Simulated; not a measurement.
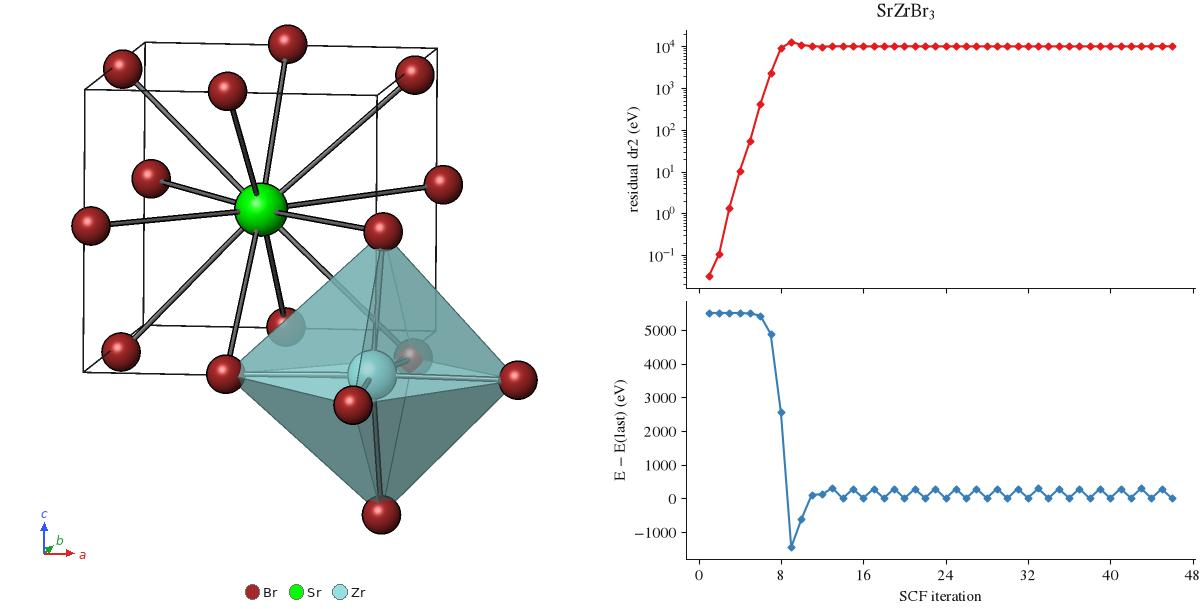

Beside the plot: the structure.

The plot shows the SCF iterations of a calculation: density residual dr2, Harris–Foulkes energy less its last value. The starting density is a sum of atomic densities corrected by a trained network.

Program: an electronic-structure code.

```
crystal:
  lattice:
    - [5.181942, 0.02335, 0.036174]
    - [0.02335, 4.972831, 0.070648]
    - [0.036174, 0.070648, 4.963574]
  atoms:
    - { symbol: Br, position: [0.488978, 0.99568, 0.004522] }
    - { symbol: Br, position: [0.024539, 0.509721, 0.987485] }
    - { symbol: Br, position: [0.023656, 6.7e-05, 0.517973] }
    - { symbol: Sr, position: [0.500669, 0.511447, 0.500505] }
    - { symbol: Zr, position: [0.986822, 0.011953, 0.010492] }
hamiltonian:
  xc: lda
  pseudopotentials: { kind: paw }
basis:
  ecutwfc: 420
kpoints:
  mp_grid: { grid: [4, 4, 4] }
scf:
  occupations: { method: fermi_dirac, width: 0.02 }
  lower_state_search: "off"
  algorithm: density_mixing
  max_iter: 80
  mixing: { algorithm: anderson, ndim: 1, beta: 0.9, preconditioner: none }
output:
  forces: true
  stress: true
```

Command:
```bash
dft run input.yaml --threads 2 --pin off --max-ram 5120MiB --backend cpu --events-out ev --progress --plain --runs-dir out
```

### Did the calculation converge?

It did not finish: the time limit cut it off after 46 iterations. The residual first climbs from 0.03. In the end the energy jumps back and forth between two values on alternate steps while the residual stays near 10⁴, so the iteration is locked in a two-step cycle.

The run behind this (5 atoms in its input) was stopped at its time limit after 2.8 min of wall time on 2 threads of Intel Xeon 6975P-C (Granite Rapids), with a peak memory of 0.42 GiB. The host was shared, and the program was a development build.
